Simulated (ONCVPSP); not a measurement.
# Nb: generating and testing an ONCV potential

Aim: build the potential from the settings below, then test how well it stands in for the atom: other configurations, scattering, ghost states and the plane-wave cutoff that it needs.

Method: ONCVPSP 4.0.1.1 (patched build), PBEsol, scalar-relativistic.

## (1) The design

The settings as typed:

```
element                 : niobium (Nb, Z = 41)
type                    : optimised norm-conserving Vanderbilt (ONCV)
frozen core             : [Ar] 3d10
valence charge          : 13
reference configuration : 4s2 4p6 4d4 5s1
partial waves           : 4s+5s: rc 2.15 bohr, ncon 4, nbas 7, qcut 4.8 1/bohr, 2 projectors; 4p: rc 1.20 bohr, ncon 4, nbas 7, qcut 5.9 1/bohr, 1 projector; 4d: rc 1.65 bohr, ncon 4, nbas 7, qcut 5.2 1/bohr, 2 projectors, debl 2.9 Ha
local potential         : polynomial inside 1.20 bohr (lpopt 5, dvloc0 0 Ha)
core correction         : Teter function, fcfact 2, rcfact 1.65
```

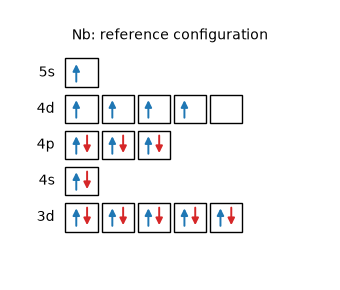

The outer shells as boxes. The arrows follow Hund's rule for the drawing; the calculation itself is spin-unpolarised.

An earlier all-electron run gives the scale for the radii.

All-electron outer shells of the reference configuration (PBEsol, scalar-relativistic, ld1.x):

| shell | level (eV) | outermost node (bohr) | outermost maximum (bohr) |
| --- | --- | --- | --- |
| 3d | -196.29 | – | 0.33 |
| 4s | -58.35 | 0.53 | 1.04 |
| 4p | -34.49 | 0.54 | 1.12 |
| 5s | -4.01 | 1.41 | 3.08 |
| 4d | -3.06 | 0.55 | 1.51 |
| 5p | -1.09 | 1.63 | 4.21 |

## (2) The generation run

Input file Nb.dat:

```
# ATOM AND REFERENCE CONFIGURATION
# atsym  z   nc   nv     iexc    psfile
  Nb 41.00    6    4  -116133      upf
#
#   n    l    f
    1    0    2.00
    2    0    2.00
    2    1    6.00
    3    0    2.00
    3    1    6.00
    3    2   10.00
    4    0    2.00
    4    1    6.00
    4    2    4.00
    5    0    1.00
#
# PSEUDOPOTENTIAL AND OPTIMIZATION
# lmax
    2
#
#   l,   rc,      ep,       ncon, nbas, qcut
    0    2.15    0.00    4    7    4.80
    1    1.20    0.00    4    7    5.90
    2    1.65    0.00    4    7    5.20
#
# LOCAL POTENTIAL
# lloc, lpopt,  rc(5),   dvloc0
    4    5    1.20    0.00
#
# VANDERBILT-KLEINMAN-BYLANDER PROJECTORs
# l, nproj, debl
    0    2    2.60
    1    1    0.30
    2    2    2.90
#
# MODEL CORE CHARGE
# icmod, fcfact, rcfact
    3    2.00    1.65
#
# LOG DERIVATIVE ANALYSIS
# epsh1, epsh2, depsh
   -4.00    5.00    0.02
#
# OUTPUT GRID
# rlmax, drl
    6.00    0.01
#
# TEST CONFIGURATIONS
# ncnf
    4
# nvcnf
#   n    l    f
    4
    4    0    2.00
    4    1    6.00
    4    2    4.00
    5    0    0.00
#
    4
    4    0    2.00
    4    1    6.00
    4    2    3.00
    5    0    0.00
#
    4
    4    0    2.00
    4    1    6.00
    4    2    2.00
    5    0    0.00
#
    4
    4    0    1.00
    4    1    6.00
    4    2    4.00
    5    0    1.00
#
```

Launch:

```console
$ oncvpsp.x < Nb.dat > Nb.out
```

Output in Nb.out (without the consistency checks and plot data):

```text
ONCVPSP  (Optimized Norm-Conservinng Vanderbilt PSeudopotential)
scalar-relativistic version 4.0.1.1, modified

#   n    l    f        energy (Ha)
    1    0    2.00    -6.9075885E+02
    2    0    2.00    -9.6625714E+01
    2    1    6.00    -8.6296635E+01
    3    0    2.00    -1.6111680E+01
    3    1    6.00    -1.2736075E+01
    3    2   10.00    -7.2135926E+00
    4    0    2.00    -2.1443709E+00
    4    1    6.00    -1.2675705E+00
    4    2    4.00    -1.1229988E-01
    5    0    1.00    -1.4749674E-01

Reference configufation results
  iterations    27
  all-electron total energy (Ha)   -3.81749731D+03

Begin loop to  construct optimized pseudo wave functions
and semi-local pseudopoentials for all angular momenta

Calculating optimized projector #   1

 for l=   0

    Fraction of norm inside rc  0.980218
    Optimizing pswf for qcut=   4.79 a_B^-1,  ecut=  11.49 Ha
    Residual kinetic energy error=  2.29D-05 Ha

    Energy error per electron        Cutoff
         Ha          eV             Ha
         0.01000     0.27211        3.95
         0.00100     0.02721        5.33
         0.00010     0.00272        9.28
         0.00001     0.00027       21.17

Calculating optimized projector #   2

 for l=   0

    Fraction of norm inside rc  0.093373
    Optimizing pswf for qcut=   4.79 a_B^-1,  ecut=  11.49 Ha
    Residual kinetic energy error=  7.94D-05 Ha

    Energy error per electron        Cutoff
         Ha          eV             Ha
         0.01000     0.27211        3.21
         0.00100     0.02721        5.30
         0.00010     0.00272       11.24
         0.00001     0.00027       30.96

Calculating optimized projector #   1

 for l=   1

    Fraction of norm inside rc  0.452542
    Optimizing pswf for qcut=   5.89 a_B^-1,  ecut=  17.37 Ha
    Residual kinetic energy error=  1.13D-02 Ha

    Energy error per electron        Cutoff
         Ha          eV             Ha
         0.01000     0.27211       18.00
         0.00100     0.02721       77.64
         0.00010     0.00272       99.33
         0.00001     0.00027      114.32

   Wellstate for l =  2  n =  6
     eigenvalue =   2.7877
     asymptotic potential =   3.2877
     half-point radius =  3.3749

Calculating optimized projector #   1

 for l=   2

    Fraction of norm inside rc  0.367202
    Optimizing pswf for qcut=   5.20 a_B^-1,  ecut=  13.53 Ha
    Residual kinetic energy error=  4.23D-03 Ha

    Energy error per electron        Cutoff
         Ha          eV             Ha
         0.01000     0.27211       11.82
         0.00100     0.02721       24.76
         0.00010     0.00272       56.38
         0.00001     0.00027       65.88

Calculating optimized projector #   2

 for l=   2

    Fraction of norm inside rc  0.108197
    Optimizing pswf for qcut=   5.20 a_B^-1,  ecut=  13.53 Ha
    Residual kinetic energy error=  1.95D-02 Ha

    Energy error per electron        Cutoff
         Ha          eV             Ha
         0.01000     0.27211       14.94
         0.00100     0.02721       20.35
         0.00010     0.00272       40.19
         0.00001     0.00027       67.05

Construct Vanderbilt / Kleinmman-Bylander projectors

B matrix Hermiticity error, ll=   0
   1   2    1.5361E-04

  Orthonormal projector coefficients  8.2270E+00  1.2706E+00

B matrix Hermiticity error, ll=   2
   1   2   -2.1469E-04

  Orthonormal projector coefficients  6.1535E+00  2.5067E+00

Model core correction analysis
  based on d2Exc/dn_idn_j

d2excae - all-electron derivatives

   -3.318300D-02   -2.930728D-02   -1.354711D-02   -1.856435D-03
   -2.930756D-02   -2.760775D-02   -1.536044D-02   -2.480458D-03
   -1.354738D-02   -1.536053D-02   -1.771403D-02   -1.296579D-02
   -1.856375D-03   -2.480126D-03   -1.295974D-02   -2.829622D-02

d2excps - pseudofunction derivatives with no core correction

   -4.751152D-02   -3.201691D-02   -1.366119D-02   -3.165514D-03
   -3.201739D-02   -3.098316D-02   -1.660872D-02   -2.650551D-03
   -1.366130D-02   -1.660887D-02   -1.818132D-02   -1.297943D-02
   -3.166624D-03   -2.650236D-03   -1.297339D-02   -2.839769D-02

rms 2nd derivative error    3.858796E-03

rmatch, rhocmatch    0.7995    8.9124

Teter function model core charge with specified parameters

d2excps - pseudofunction derivatives with core correction

   -3.315734D-02   -2.592804D-02   -1.201885D-02   -2.134297D-03
   -2.592805D-02   -2.694439D-02   -1.537441D-02   -2.297557D-03
   -1.201888D-02   -1.537445D-02   -1.780541D-02   -1.289757D-02
   -2.134235D-03   -2.297207D-03   -1.289152D-02   -2.831841D-02

rms 2nd derivative error    1.327424E-03

Pseudoatom total energy  -57.388259

Diagnostic tests using Vanderbilt-Kleinman-Bylander pseudopotentials
  1 or more projectors used as specified by nproj input data

   l    rcore       rmatch      e in        delta e   norm test  slope test

   0   2.1582771   2.2238071  -2.1443709   0.0000012   1.0001325   1.0001182
   0   2.1582771   2.2238071  -0.1474967   0.0000009   1.0000186   1.0000146

   1   1.2008952   1.2373569  -1.2675705  -0.0000157   1.0000008   1.0000558

   2   1.6588077   1.7091727  -0.1122999   0.0000053   1.0000526   1.0000837
   2   1.6588077   1.7091727   2.7877001   0.0000418   1.0002445   1.0002445

 Testing for bound ghosts
   n   l    E NL Schr. Eq   E Basis Diag.   E Cutoff

   1   0       -2.144370       -2.144368     41.05
   2   0       -0.147496       -0.125530     41.05

   2   1       -1.267586       -1.263728    106.34

   3   2       -0.112295       -0.095321     93.45

 Testing for highly-localized positive-energy ghosts
       l    <radius>/rc     E Basis Diag.   E Cutoff

       0        0.724127        3.034872     41.05  WARNING - GHOST(+)

Test configuration 0

   n   l     f        eae           eps        diff
   1   0  2.0000 -690.75884838
   2   0  2.0000  -96.62571369
   2   1  6.0000  -86.29663498
   3   0  2.0000  -16.11168006
   3   1  6.0000  -12.73607540
   3   2 10.0000   -7.21359258
   4   0  2.0000   -2.14437091   -2.14436975    1.16D-06
   4   1  6.0000   -1.26757055   -1.26758621   -1.57D-05
   4   2  4.0000   -0.11229988   -0.11229459    5.29D-06
   5   0  1.0000   -0.14749674   -0.14749583    9.14D-07

    Total energies and differences
      AE_ref= -3.81749731D+03  AE_tst= -3.81749731D+03  dif=  0.00D+00
      PS_ref= -5.73882588D+01  PS_tst= -5.73882588D+01  dif=  3.20D-13
      PSP excitation error= -3.20D-13

Test configuration 1

   n   l     f        eae           eps        diff
   1   0  2.0000 -690.99446005
   2   0  2.0000  -96.85744940
   2   1  6.0000  -86.52863564
   3   0  2.0000  -16.34438665
   3   1  6.0000  -12.96876110
   3   2 10.0000   -7.44597487
   4   0  2.0000   -2.37954705   -2.38122114   -1.67D-03
   4   1  6.0000   -1.50414354   -1.50456831   -4.25D-04
   4   2  4.0000   -0.34196342   -0.34190959    5.38D-05

    Total energies and differences
      AE_ref= -3.81749731D+03  AE_tst= -3.81725283D+03  dif=  2.44D-01
      PS_ref= -5.73882588D+01  PS_tst= -5.71436483D+01  dif=  2.45D-01
      PSP excitation error= -1.27D-04

Test configuration 2

   n   l     f        eae           eps        diff
   1   0  2.0000 -691.40897781
   2   0  2.0000  -97.27645883
   2   1  6.0000  -86.94728627
   3   0  2.0000  -16.76126550
   3   1  6.0000  -13.38562995
   3   2 10.0000   -7.86326213
   4   0  2.0000   -2.78665728   -2.78775848   -1.10D-03
   4   1  6.0000   -1.90465409   -1.90474580   -9.17D-05
   4   2  3.0000   -0.70115650   -0.70106011    9.64D-05

    Total energies and differences
      AE_ref= -3.81749731D+03  AE_tst= -3.81673729D+03  dif=  7.60D-01
      PS_ref= -5.73882588D+01  PS_tst= -5.66281884D+01  dif=  7.60D-01
      PSP excitation error= -4.65D-05

Test configuration 3

psatom: WARNING lschvkbb convergence error n,l,iter=   3   2   5
ea(ii),et,emin,emax -1.354703E-01 -1.490173E-01 -1.490173E-01 -1.490173E-01
run_config: WARNING for fully non-local PS atom, stg. 1
 WARNING no output for configuration 4

Test configuration 4

   n   l     f        eae           eps        diff
   1   0  2.0000 -691.29719512
   2   0  2.0000  -97.13990266
   2   1  6.0000  -86.81244862
   3   0  2.0000  -16.62032050
   3   1  6.0000  -13.24428977
   3   2 10.0000   -7.72038937
   4   0  1.0000   -2.57898552   -2.61013989   -3.12D-02
   4   1  6.0000   -1.68621415   -1.69301696   -6.80D-03
   4   2  4.0000   -0.46419200   -0.46326913    9.23D-04
   5   0  1.0000   -0.39716761   -0.39908763   -1.92D-03

    Total energies and differences
      AE_ref= -3.81749731D+03  AE_tst= -3.81514606D+03  dif=  2.35D+00
      PS_ref= -5.73882588D+01  PS_tst= -5.50212556D+01  dif=  2.37D+00
      PSP excitation error= -1.58D-02
```

Run time: 3.7 s. Hardware: 1 thread of Intel Xeon Platinum 8488C, shared host.

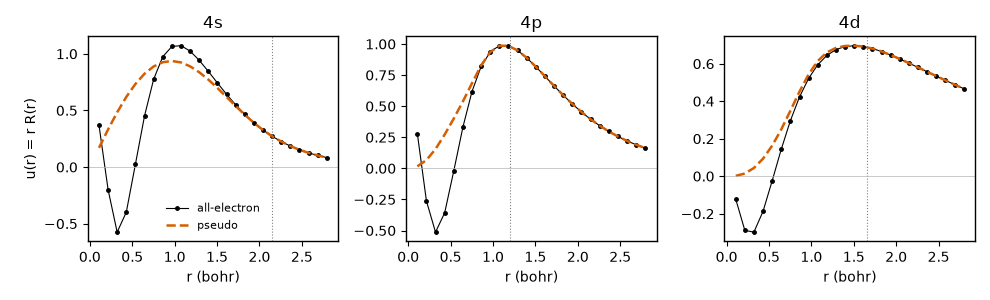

All-electron and pseudo partial waves (4s, 4p, 4d), with the matching radii dotted. The curves join 26 sampled radii, too few to resolve the innermost nodes.

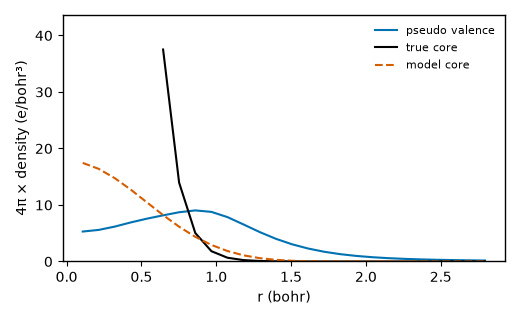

Valence density, true core and model core. The true core is left out near the nucleus, where the program caps it.

## (3) The configuration tests of the same run

1 test gave no usable energy difference (4s2 4p6 4d2 5s0).

Excitation and ionisation energies from 4s2 4p6 4d4 5s1, with the error of the potential.

```tsv
valence configuration	charge	ΔE all-electron (eV)	error AE − PS (meV)
4s2 4p6 4d4 5s0	+1	6.653	-3.5
4s2 4p6 4d3 5s0	+2	20.681	-1.3
4s1 4p6 4d4 5s1	+1	63.979	-430
```

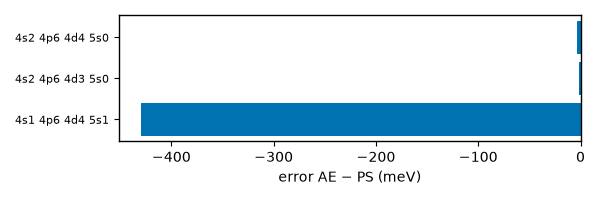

Error of the potential in each test configuration.

## (4) Logarithmic derivatives

Taken from the files of the generation run. The phase is arctan(r·R′/R) of the radial function R, unwrapped, with energies in Ha. A pole is an energy at which the radial function vanishes at the test radius. The pseudo phase is shifted by a multiple of π to meet the all-electron one at the reference energy. Levels narrower than the energy grid can be missing from the poles. The last column is the largest difference on the grid between −0.5 and +0.5 Ha.

```tsv
channel	radius (bohr)	reference (Ha)	poles AE	poles PS	window around the reference with phases within 0.05 rad (Ha)	largest difference near zero (rad)
s	2.18	-0.15	-2.02, 3.04	-2.02, 2.51, 3.92	below 2.5	0.002
p	1.22	-1.27	3.48	2.68	below 2.9	0.009
d	1.68	-0.11	1.70	1.70	the whole range	0.000
```

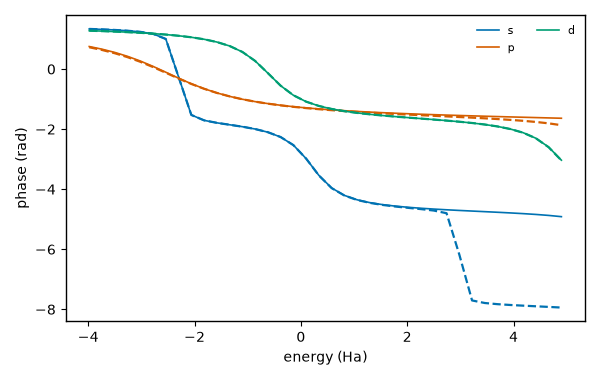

All-electron (solid) and pseudo (dashed) phases against energy.

## (5) Plane-wave cutoff and ghosts

Read off the output, the cutoffs (Ha) at which the residual kinetic energy of the hardest occupied pseudo-wave falls to 1 and 0.1 mHa per electron: 78 Ha and 99 Ha.

The program's own ghost test: no bound ghost flagged; GHOST(+) flagged for s at 82.6 eV.

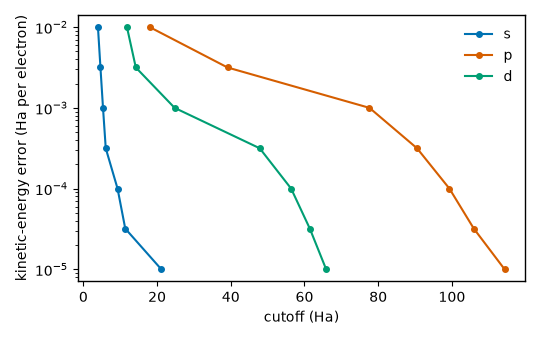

Convergence profile of the first projector's wave in each channel.

## (6) Results

```
                                                quantity                                            value
  cutoffs for 1 and 0.1 mHa per electron, occupied waves                                  78 Ha and 99 Ha
                                            bound ghosts                                       none found
                                          GHOST(+) flags                                       s at 83 eV
                            largest test error (AE − PS)  -430 meV, for 4s1 4p6 4d4 5s1 (1 test unsolved)
largest phase difference near zero energy, channels read                                        0.009 rad
 rms error of d²Exc/dn², without and with the model core                                3.86 and 1.33 mHa
```

The worst unpolarised test, 4s1 4p6 4d4 5s1, is off by 430 meV on 64.0 eV; by total energies transferability rates as poor. That test lies far up in energy; among those under 40 eV, nearer to bonding, the largest error is 3.5 meV. Of the tests 1 gave no usable energy difference, which is a warning in itself. It counts as very hard, with 78 Ha needed at the looser tolerance. At the looser tolerance the 4p wave is the slowest; 4d needs 25 Ha. The program's ghost test flags no bound state. Near zero energy the phases of the channels with partial waves agree within 0.009 rad. The program also flags highly localised states, GHOST(+) (s). These are tests on the free atom; a crystal test is still owed.
